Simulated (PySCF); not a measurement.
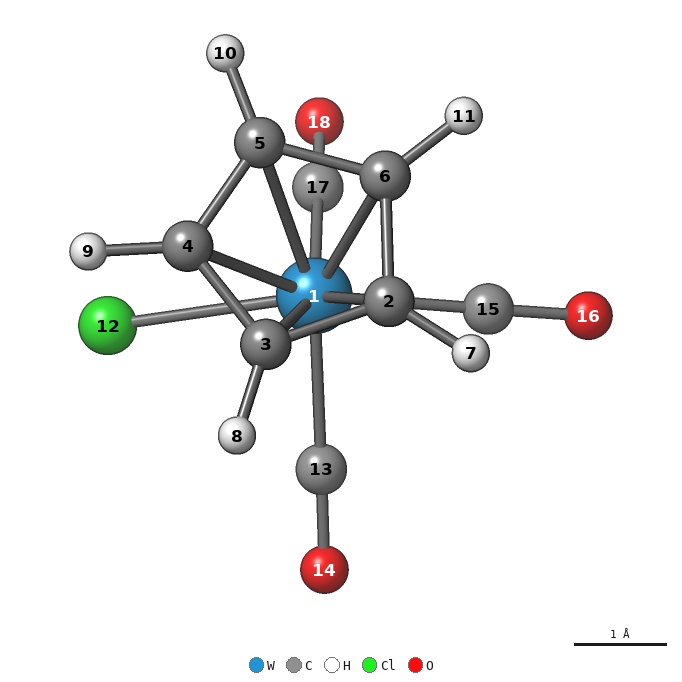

Charge 0, singlet. The geometry was computed by an optimisation with PBE0-D3(BJ)/def2-SVP. No frequency run is at hand to confirm it as a minimum.

Give these bond angles: W1–C5–C4, W1–C5–C6, W1–C5–H10, W1–C6–H11, C2–W1–C3, C2–W1–C4, C2–W1–C5, C3–W1–C13, C4–W1–C6, C5–W1–C17, C6–C2–H7, Cl12–W1–C15.

```csv
angle,degrees
W1–C5–C4,74.4
W1–C5–C6,69.7
W1–C5–H10,122.5
W1–C6–H11,121.6
C2–W1–C3,35.5
C2–W1–C4,58.3
C2–W1–C5,59.4
C3–W1–C13,96.8
C4–W1–C6,58.3
C5–W1–C17,97.0
C6–C2–H7,126.1
Cl12–W1–C15,137.1
```

Time and hardware: the PBE0-D3(BJ)/def2-SVP geometry optimisation behind this (18 atoms in its input) took 6.2 min of wall time on 2 threads of AMD EPYC 9R45, with a peak memory of 1.4 GiB. The host was shared with other jobs.
